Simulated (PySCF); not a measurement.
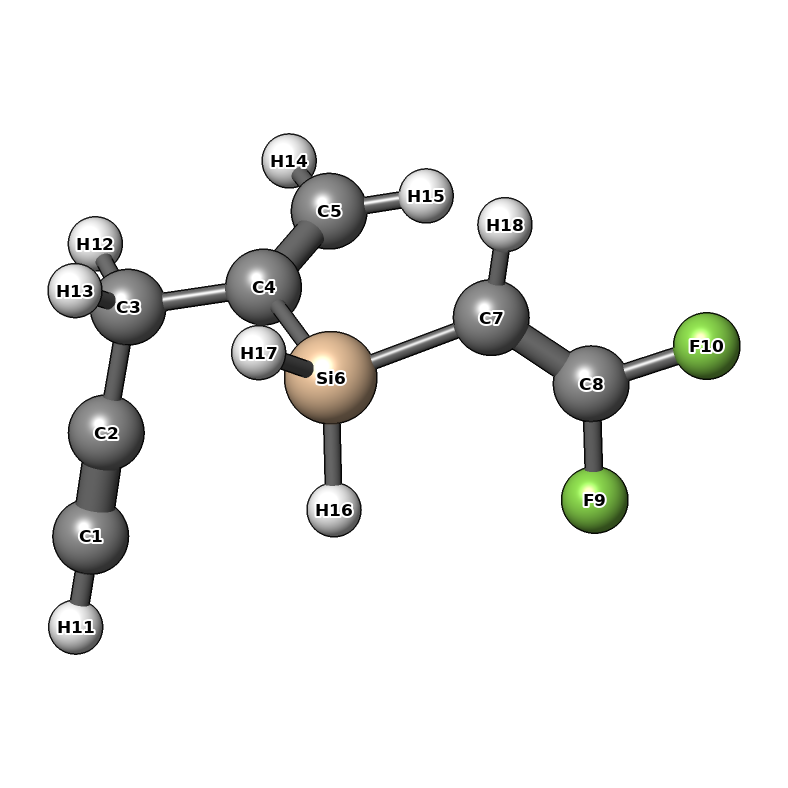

The thickness of each stick grows with its Mayer bond order. The computed structure is the end point of a GFN2-xTB optimisation. No frequency run is at hand to confirm it as a minimum. Method: PBE0/pcSseg-1 (PySCF 2.14.0).

List the Mayer bond orders of C1–C2, C2–C3, C3–C4, C4–C5, C4–Si6, Si6–C7, C7–C8, C8–F9, C8–F10 (bonds between heavy atoms, one of each equivalent set).

| bond | Mayer order | length (Å) |
| --- | --- | --- |
| C1–C2 | 2.59 | 1.196 |
| C2–C3 | 1.01 | 1.450 |
| C3–C4 | 1.03 | 1.509 |
| C4–C5 | 1.99 | 1.327 |
| C4–Si6 | 0.84 | 1.891 |
| Si6–C7 | 0.85 | 1.885 |
| C7–C8 | 1.84 | 1.311 |
| C8–F9 | 1.03 | 1.330 |
| C8–F10 | 1.02 | 1.335 |

The geometry is semi-empirical. Around Si such bond lengths and angles can be off by a tenth of an ångström or more and by several degrees, and values that hang on the shape move with them.

Timing: the PBE0/pcSseg-1 NMR shielding run behind this (18 atoms in its input) took 77 s on one thread of Arm Neoverse N1, with a peak memory of 0.88 GiB. The host was shared, so the time is rough.
